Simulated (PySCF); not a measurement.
```
atom    x (Å)    y (Å)    z (Å)
   F   2.2846   0.3146  -1.3020
   C   1.8871   0.1323  -0.0068
   F   2.4050   1.1390   0.7311
   C   0.3903   0.1082   0.0746
   C  -0.4633  -0.9498  -0.3351
   C  -1.7390  -0.4665  -0.1068
   N  -1.5797   0.7857   0.4006
   N  -0.3013   1.1543   0.5178
   H   2.3296  -0.8204   0.3370
   H  -0.1856  -1.9185  -0.7426
   H  -2.7212  -0.9077  -0.2598
   H  -2.3064   1.4290   0.6919
```

Geometry: B3LYP-D3(BJ)/def2-SVP.

These are results of PBE0/pcSseg-1, SCF density, in a tetrahydrofuran solvent model, non-relativistic in PySCF 2.14.0, not measurements.

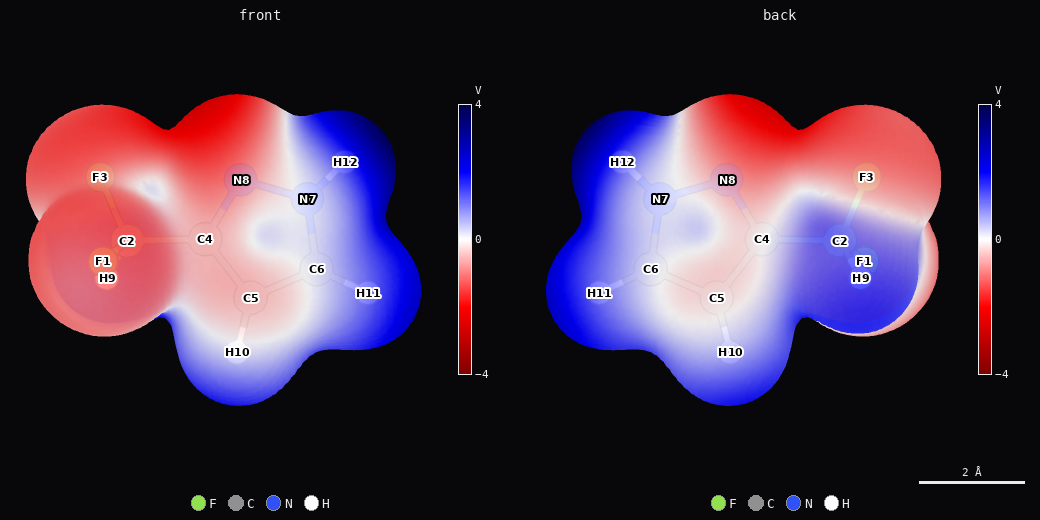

C₄H₄F₂N₂ (SMILES FC(F)c1cc[nH]n1). The molecular electrostatic potential painted on the density surface at 0.004 e/bohr³, seen from the front and from behind; the colour scale runs from red (negative) to blue (positive).

**Describe the electrostatic potential map.**

The most negative region (about −2.4 V, or −55 kcal/mol for a unit charge) lies over N8, the most positive (about +3.7 V, or +85 kcal/mol for a unit charge) over H12. N8 is a likely acceptor of a hydrogen bond.

The PBE0/pcSseg-1 NMR shielding run behind this (12 atoms in its input) took 17 s on one thread of Arm Neoverse V2, with a peak memory of 0.77 GiB. The host was shared with other jobs, which can slow a run.
